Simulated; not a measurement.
SiH4ClF: several calculations on one system

Part 1: Relaxation

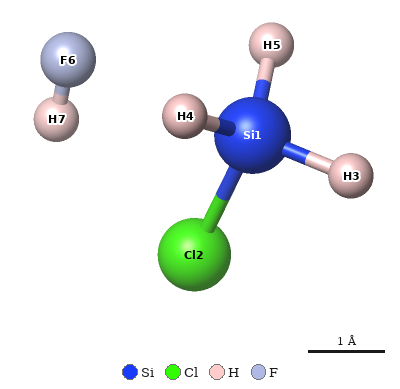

SiH4ClF, before the relaxation. The picture is a ball-and-stick view, seen at a tilt.

The run was meant to prepare an end point of a later path (reaction) calculation, from a guessed geometry; whether the relaxed structure still is that end point isn't judged here.

Theory: RKS B3LYP-D4/def2-SVP.

Input file:
```yaml
crystal:
  periodic: [false, false, false]
  atoms:
    - { symbol: Si, position_ang: [0.230654, 0.0, -0.011825] }
    - { symbol: Cl, position_ang: [0.410595, 0.0, 2.102287] }
    - { symbol: H, position_ang: [1.642702, 0.0, -0.485434] }
    - { symbol: H, position_ang: [-0.438606, 1.239424, -0.463847] }
    - { symbol: H, position_ang: [-0.438606, -1.239424, -0.463847] }
    - { symbol: F, position_ang: [-2.419767, 0.0, 0.882581] }
    - { symbol: H, position_ang: [-2.131872, 0.0, 1.762885] }
basis:
  gaussian: { orbitals: def2-SVP }
hamiltonian:
  xc: b3lyp
  dispersion: d4
relax:
  f_tol: 0.03
  max_steps: 50
output:
  orbitals: {}
```

Run as
```bash
dft run input.yaml --threads 1 --pin off --max-ram 2048MiB --backend cpu --events-out ev --progress --plain --runs-dir out
```

**Where does the relaxation end?**

The energy falls by 5.96 kJ/mol in 5 accepted moves (6 points after the start). The largest force component goes from 0.37 to 0.023 eV/Å. The line search rejected the trial step at point 1 of the run, counted from 0. The atom that moves furthest after the best rigid fit is F6 (0.25 Å). By element the largest moves are F 0.25 Å, Cl 0.16 Å, H 0.16 Å, Si 0.06 Å. Among the contacts that change: Si1–Cl2 2.122 → 2.108 Å, F6–H7 0.926 → 0.933 Å, Si1–H3 1.489 → 1.485 Å. Bond angles that change, for instance: Cl2–Si1–H3 103.7° → 106.2°. The run took 17 s on 1 thread of Arm Neoverse V1 (shared host), peak memory 0.14 GiB.

Final geometry:

```xyz
7

Si    0.2748    0.0000   -0.0468
Cl    0.2557    0.0000    2.0613
H     1.7047    0.0000   -0.4479
H    -0.3992    1.2316   -0.5198
H    -0.3992   -1.2316   -0.5198
F    -2.6043    0.0000    1.0522
H    -1.9775    0.0000    1.7437
```

The end point in the same view:

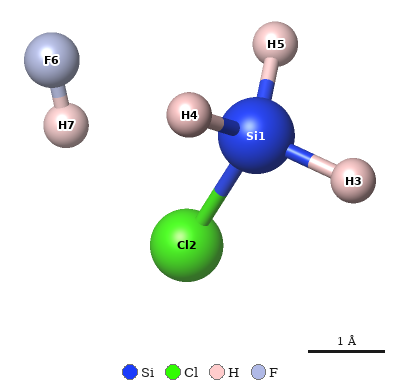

Limits of the set-up: the start holds two separate molecules, 2.6 Å apart at their closest, whose relative position is a soft coordinate.

Part 2: Relaxation

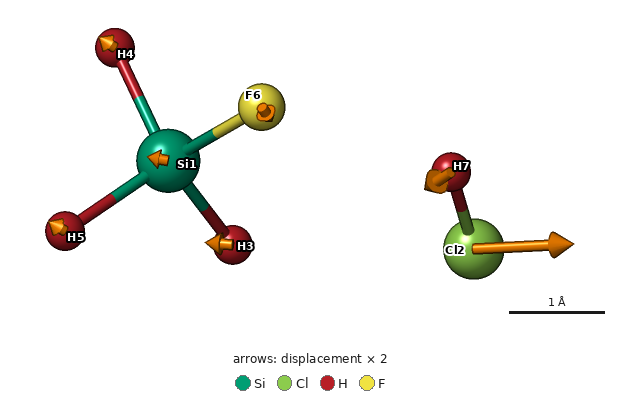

A relaxation of SiH4ClF. The starting structure is drawn; orange arrows show the displacements, magnified 2 times. The two geometries are superimposed by the best rigid fit.

Style: ball-and-stick. Shown from a free direction.

The run was meant to prepare an end point of a later path (reaction) calculation, from a guessed geometry; whether the relaxed structure still is that end point isn't judged here.

Level of theory: RKS B3LYP-D4/def2-SVP.

Input file:
```yaml
crystal:
  periodic: [false, false, false]
  atoms:
    - { symbol: Si, position_ang: [-0.387001, 0.0, -0.432401] }
    - { symbol: Cl, position_ang: [0.159995, 0.0, 2.870842] }
    - { symbol: H, position_ang: [0.904452, 0.0, 0.285368] }
    - { symbol: H, position_ang: [-0.505612, 1.220001, -1.278377] }
    - { symbol: H, position_ang: [-0.505612, -1.220001, -1.278377] }
    - { symbol: F, position_ang: [-1.668195, 0.0, 0.552209] }
    - { symbol: H, position_ang: [-1.142928, 0.0, 2.603535] }
basis:
  gaussian: { orbitals: def2-SVP }
hamiltonian:
  xc: b3lyp
  dispersion: d4
relax:
  f_tol: 0.03
  max_steps: 50
output:
  orbitals: {}
```

Launched with:
```bash
dft run input.yaml --threads 1 --pin off --max-ram 2048MiB --backend cpu --events-out ev --progress --plain --runs-dir out
```

Q: Atoms of which element are displaced furthest, and by how much?

A: Chlorine: up to 0.58 Å, against 0.25 Å for hydrogen.

Q: What did the optimiser do to the structure, and how much energy did it gain?

A: After 6 accepted moves (7 points after the start) the energy has fallen by 18.7 kJ/mol. The largest force component goes from 1.1 to 0.009 eV/Å. The line search rejected the trial step at point 4 of the run, counted from 0. The atom that moves furthest after the best rigid fit is Cl2 (0.58 Å). By element the largest moves are Cl 0.58 Å, H 0.25 Å, F 0.13 Å, Si 0.12 Å. Some distances before and after: Cl2–H7 1.330 → 1.295 Å, Si1–F6 1.616 → 1.646 Å, Si1–H3 1.478 → 1.484 Å, Si1–H4 1.489 → 1.485 Å. Among the angles between lasting bonds that change: H3–Si1–F6 113.4° → 107.7°.

Part 3: Path

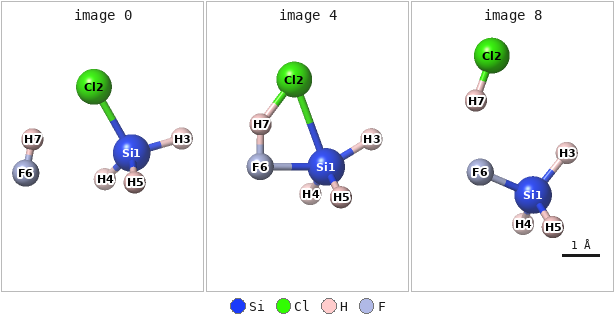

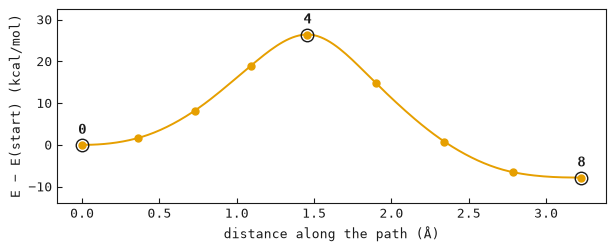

A nudged-elastic-band calculation for SiH4ClF, made up at the start of SiH$_{3}$Cl and HF. Images are numbered from 0 (start) to 8 (end). The picture is a ball-and-stick view, seen at a tilt.

Level of theory: RKS B3LYP-D4/def2-SVP. Set-up: 7 movable images; climbing image; force threshold 0.03 eV/Å; iteration limit 60; starting path through a guess of the saddle point.

Question: Read off the barrier and say what moves.

Answer: Breaking: F6–H7 (0.93 → 1.14 at the top → 1.95 Å), Si1–Cl2 (2.11 → 2.55 at the top → 3.98 Å). Forming: Cl2–H7 (2.26 → 1.55 at the top → 1.30 Å), Si1–F6 (3.08 → 1.89 at the top → 1.65 Å). Forward barrier 26.4 kcal/mol, backward barrier 34.2 kcal/mol, with image 4 at the top; the reaction energy is −7.8 kcal/mol. The band converged in 10 iterations. The largest component of the band force went from 4.9 to 0.016 eV/Å. The climbing image converged on the top of the path. Its vibrational analysis gives 2 imaginary modes over 30i cm⁻¹, so it isn't confirmed as a transition state.

Limits of the set-up: the start holds two separate molecules, 2.3 Å apart at their closest, whose relative position is a soft coordinate.
